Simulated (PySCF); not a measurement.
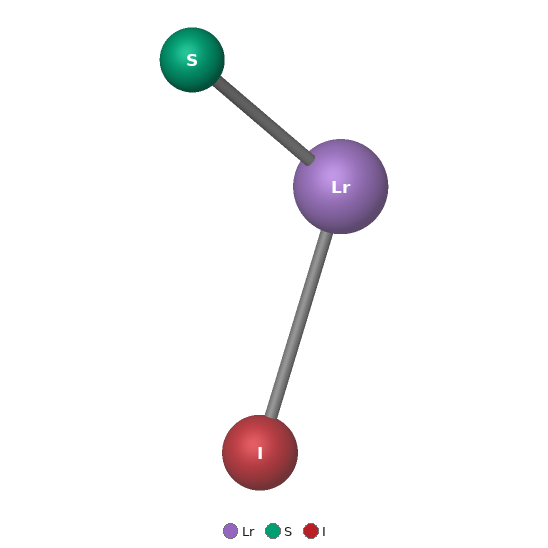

Rendered structure (ball-and-stick style).

Charge 0, singlet.

Describe the molecule.

Formula LrSI. This geometry has Cs symmetry. Coordination: 1 Lr bent.

More results for the same structure follow; atom numbers are the same in all pictures, views and colours differ. The geometry was computed by an optimisation with B3LYP/RSC97/def2-SVP with core potentials.

## Geometry

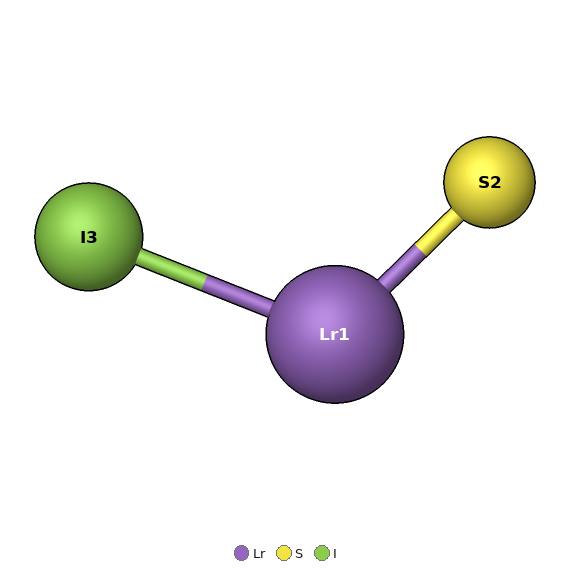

The atoms are numbered.

Give these bond angles: S2–Lr1–I3.

| angle | degrees |
| --- | --- |
| S2–Lr1–I3 | 113.8 |

## Electronic properties

Properties computed with RKS-based B3LYP, Lr Stuttgart RSC 1997 with ECP60, S def2-SVP, I def2-SVP with ECP28; scalar-relativistic core potentials; density fitting (PySCF 2.14.0).

Computed properties:

- dipole moment: 6.70 D
- HOMO energy (Kohn–Sham orbital): −6.27 eV
- LUMO energy (Kohn–Sham orbital): −3.70 eV
- HOMO–LUMO gap: 2.56 eV
- mean static polarisability: 97.5 bohr³
- ideal-gas entropy at 298 K (rigid rotor, harmonic): 339.6 J/(mol K)
- harmonic zero-point energy: 4.0 kJ/mol

## Vibrations

Harmonic vibrations computed with RKS-based B3LYP, Lr Stuttgart RSC 1997 with ECP60, S def2-SVP, I def2-SVP with ECP28; scalar-relativistic core potentials; density fitting (PySCF 2.14.0) at a stationary point of the same level.

> List the wavenumbers.

3 modes: 74, 161, 434 cm⁻¹.

## Thermal motion

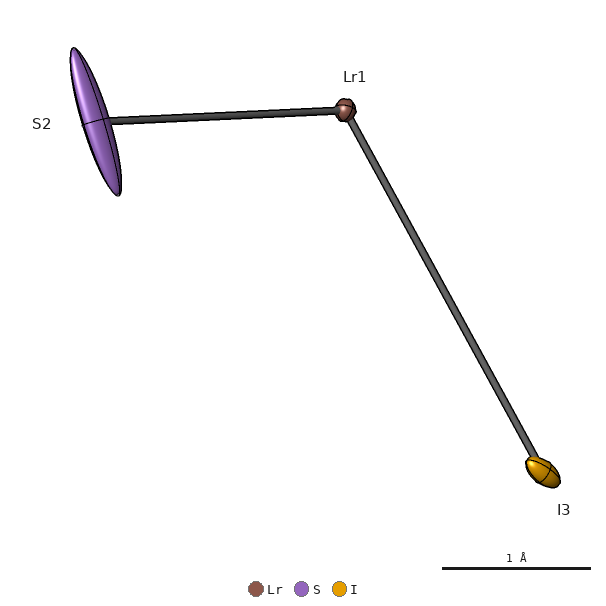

Displacement ellipsoids at the 50 % level, enlarged 2 times, from the internal vibrations of the free molecule (harmonic, no overall translation or rotation; no half-axis is drawn under 0.075 Å). Vibrations computed with RKS-based B3LYP, Lr Stuttgart RSC 1997 with ECP60, S def2-SVP, I def2-SVP with ECP28; scalar-relativistic core potentials; density fitting (PySCF 2.14.0). Temperature: 298 K.

> Which atom has the largest mean-square displacement?

S2, with U_eq = 0.0100 Å².

List U_eq and the three principal root-mean-square amplitudes for each kind of atom.

```tsv
atom	U_eq (Å²)	rms amplitudes (Å)
Lr1	0.00032	0.000, 0.016, 0.027
S2	0.0100	0.000, 0.037, 0.170
I3	0.0011	0.000, 0.028, 0.049
```

The search tried a few shapes and spins; others may lie lower.

Time and hardware: the PySCF run behind this (3 atoms in its input) took 1.7 min (wall time) on 4 threads of Arm Neoverse V1. The host was shared with other jobs.
